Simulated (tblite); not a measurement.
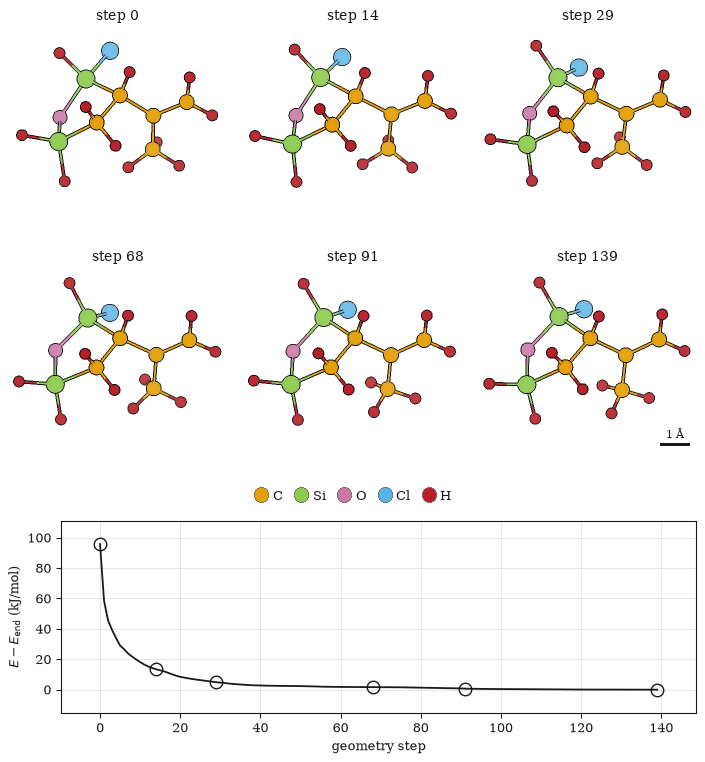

Frames of a relaxation of C5H11ClOSi2, marked on the history of the run. The picture is a ball-and-stick view, seen face on.

Theory: GFN2-xTB geometry optimisation, gas phase (tblite). 

Describe the path.

The energy falls by 95.8 kJ/mol in 139 geometry steps. An H atom moves most after the best rigid fit: 0.95 Å. Largest moves by element: H 0.95 Å, Cl 0.65 Å, O 0.47 Å, Si 0.17 Å, C 0.16 Å. Among the contacts that change: O–Si 1.732 → 1.648 Å, O–Si 1.711 → 1.628 Å, C–Si 1.846 → 1.924 Å, Cl–Si 2.073 → 1.998 Å. Bond angles that change, for instance: Si–O–Si 100.2° → 120.1°, C–Si–O 106.9° → 98.2°, C–C–C 125.8° → 117.4°. Among other motions, torsion angles change about C–C by about 35°, O–Si by about 30°, C–Si by about 25°. The run took 2.8 s on 1 thread of Arm Neoverse N1, with other jobs on the host. From step 0 to 14: the Cl atom moves most (0.26 Å), energy −82.4 kJ/mol. From step 14 to 29: the Cl atom moves most (0.40 Å), energy −8.54 kJ/mol. From step 29 to 68: an H atom moves most (0.29 Å), energy −3.23 kJ/mol. From step 68 to 91: an H atom moves most (0.37 Å), energy −1.00 kJ/mol. From step 91 to 139: an H atom moves most (0.21 Å), energy −0.68 kJ/mol.
